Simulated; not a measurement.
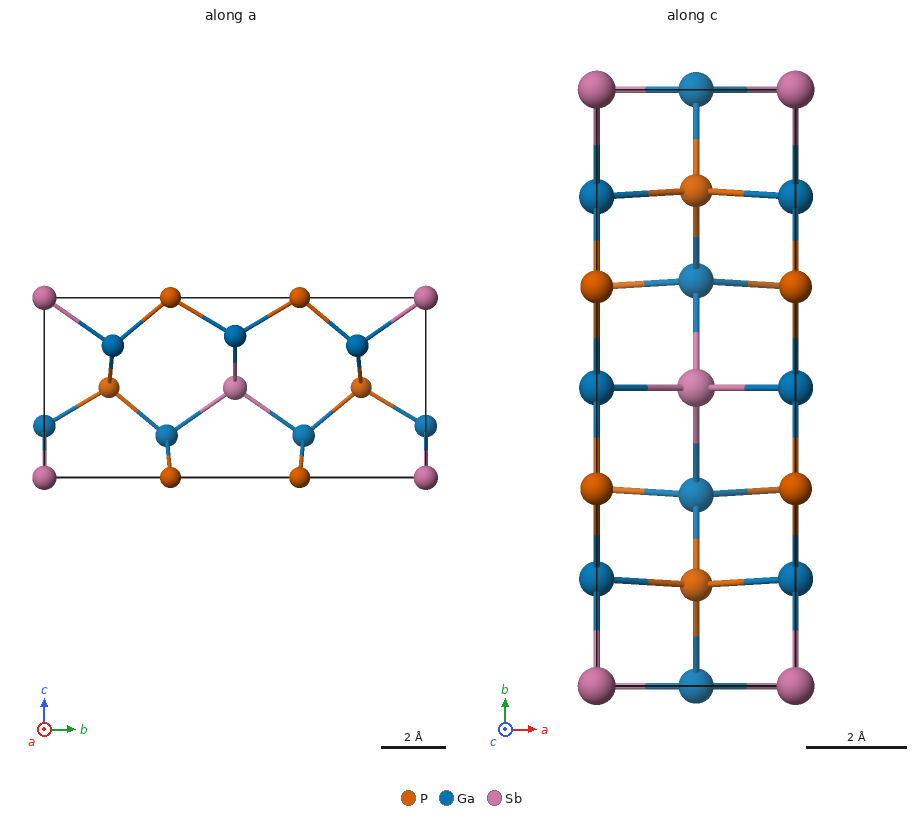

This ball-and-stick model is shown along the a axis and along the c axis. The lines enclose the conventional unit cell; boundary atoms appear with their images.

Ga₃SbP₂, space group Imm2 (No. 44), a = 4.01 Å, b = 12.03 Å, c = 5.67 Å, α = 90.00°, β = 90.00°, γ = 90.00°.

Electronic-structure method: difference of finished runs, DFT, PBE with spin-orbit coupling, plane waves, PAW. Parameters: a kinetic-energy cutoff of 420 eV.

Classify it as metallic or gapped, with the value.

A semiconductor at this level, with a gap of 0.60 eV.

It goes back to a structure type filled with these elements by a generator (whether the compound takes this form wasn't checked). Earlier steps of the study, as a rule a relaxation of our own, may have changed the cell and positions, so they can lie some per cent off the listed ones. The program was used for an electronic-structure calculation on it.
